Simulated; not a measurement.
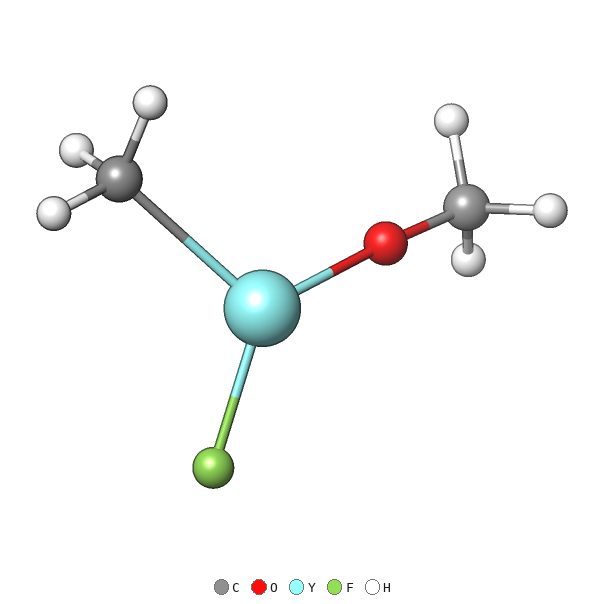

A ball-and-stick model of a molecule. Every bond is drawn as one stick, whatever its order.

The species is neutral and a spin singlet. The geometry was computed by an optimisation with PBE0-D4/def2-TZVP.

Which formula does it have?

C₂H₆FOY, 11 atoms: 2 carbon, 6 hydrogen, 1 fluorine, 1 oxygen and 1 yttrium.

How many bonds of each kind are drawn?

6 C–H, 1 C–O, 1 O–Y, 1 C–Y, 1 F–Y.

Give a SMILES string for it.

C[O][Y]([CH3])[F]

More results for the same structure follow; atom numbers are the same in all pictures, views and colours differ.

## Geometry

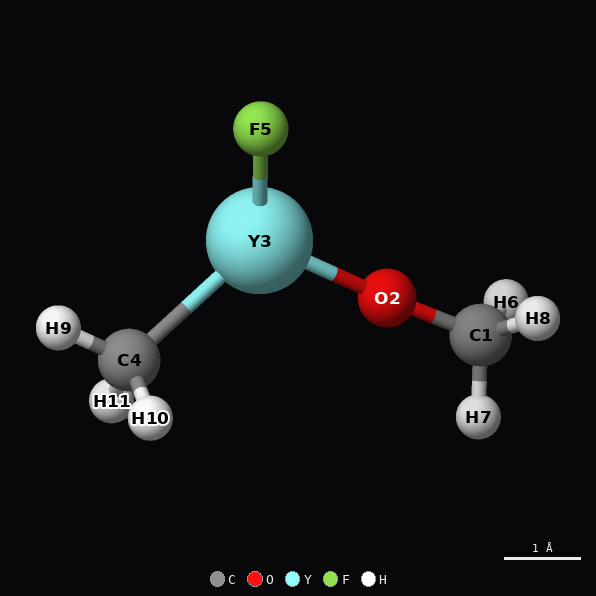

Describe the coordination of atom 1.

C1 has 4 neighbours (O2 at 1.39, H6 at 1.10, H7 at 1.10, H8 at 1.10 Å); the arrangement is tetrahedral.

Describe the coordination of atom 2.

O2 has 2 neighbours (C1 at 1.39, Y3 at 2.01 Å); the arrangement is linear.

How are the neighbours of atom 4 arranged?

C4 has 4 neighbours (Y3 at 2.37, H9 at 1.10, H10 at 1.10, H11 at 1.10 Å); the arrangement is tetrahedral.

## Vibrations

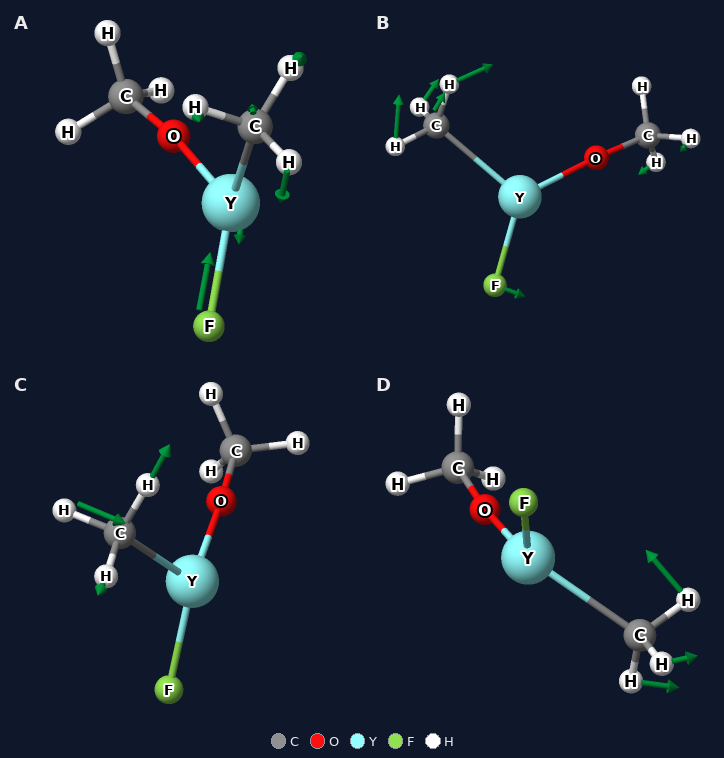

4 normal modes of one molecule or complex, as arrows. Harmonic vibrations computed with RKS PBE0-D4/def2-TZVP, core potentials on Y at a stationary point of the same level.

Match the panels to the wavenumbers 118 cm⁻¹, 387 cm⁻¹, 576 cm⁻¹, 3064 cm⁻¹.

A: 576 cm⁻¹
B: 118 cm⁻¹, angle bending
C: 3064 cm⁻¹, out-of-phase stretching of 2 C–H bonds
D: 387 cm⁻¹, H–C–Y bending

## Levels of theory compared

Program: an electronic-structure code.

At this fixed geometry, give dipole (D), HOMO energy (eV) at these levels: B3LYP-D4/def2-TZVPP; PBE-D4/def2-TZVPP; r2SCAN-D4/def2-TZVPP; ωB97M-V/def2-TZVPP.

| level | dipole (D) | HOMO energy (eV) |
| --- | --- | --- |
| B3LYP-D4/def2-TZVPP | 2.99 | −6.31 |
| PBE-D4/def2-TZVPP | 2.87 | −5.28 |
| r2SCAN-D4/def2-TZVPP | 2.97 | −5.48 |
| ωB97M-V/def2-TZVPP | 3.03 | −8.81 |

## Charges

The questions are on Mulliken charges. Method: RKS PBE0-D4/def2-TZVP, core potentials on Y.

List the Mulliken charges.

| atom | value (e) |
| --- | --- |
| C1 | −0.20 |
| O2 | −0.59 |
| Y3 | 1.46 |
| C4 | −0.89 |
| F5 | −0.53 |
| H6 | 0.11 |
| H7 | 0.12 |
| H8 | 0.11 |
| H9 | 0.14 |
| H10 | 0.13 |
| H11 | 0.13 |

Mulliken values depend strongly on the basis set and can even reverse the polarity of a bond.

Wall times with 11 atoms in the input: PBE-D4/def2-TZVPP single point, 1.7 s; r2SCAN-D4/def2-TZVPP single point, 2.5 s; B3LYP-D4/def2-TZVPP single point, 2.8 s; wB97M-V/def2-TZVPP single point, 6 s; PBE0-D4/def2-TZVP relaxation, 38 s; PBE0-D4/def2-TZVP vibrational analysis, 81 s. They ran on 4 threads (processor not recorded). Each time covers all that its run computed. The program was a development build.
